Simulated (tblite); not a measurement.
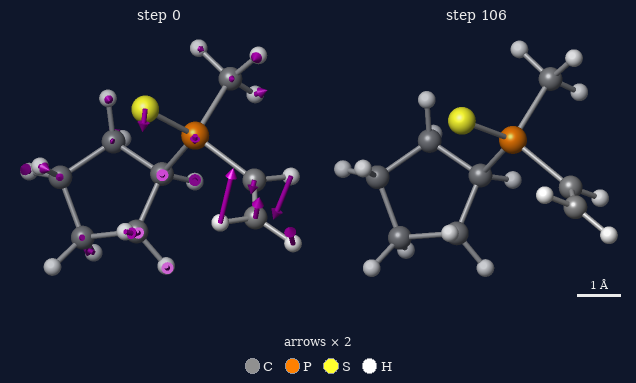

The structure of C8H15PS before (left) and after (right) a relaxation, at one scale. The purple arrows give the displacements, magnified 2 times.

The picture is a ball-and-stick view, seen at a tilt.

These are results of tblite, GFN2-xTB geometry optimisation, gas phase, not measurements. 

Q: Describe what moved and what it gained.

A: After 106 geometry steps the energy has fallen by 0.194 eV. The largest move after the best rigid fit is that of an H atom, 0.72 Å. Largest moves by element: H 0.72 Å, C 0.32 Å, S 0.29 Å, P 0.14 Å. Among the contacts that change: C–P 1.816 → 1.859 Å, C–P 1.804 → 1.841 Å, C–P 1.789 → 1.820 Å, P–S 1.959 → 1.936 Å. Bond angles that change, for instance: C–P–S 120.5° → 115.5°, P–C–C 114.4° → 109.6°, C–C–H 118.7° → 122.8°. Among other motions, torsion angles change about C–P by about 30°. The run took 1.3 s on 1 thread of Arm Neoverse V1, on a shared host.
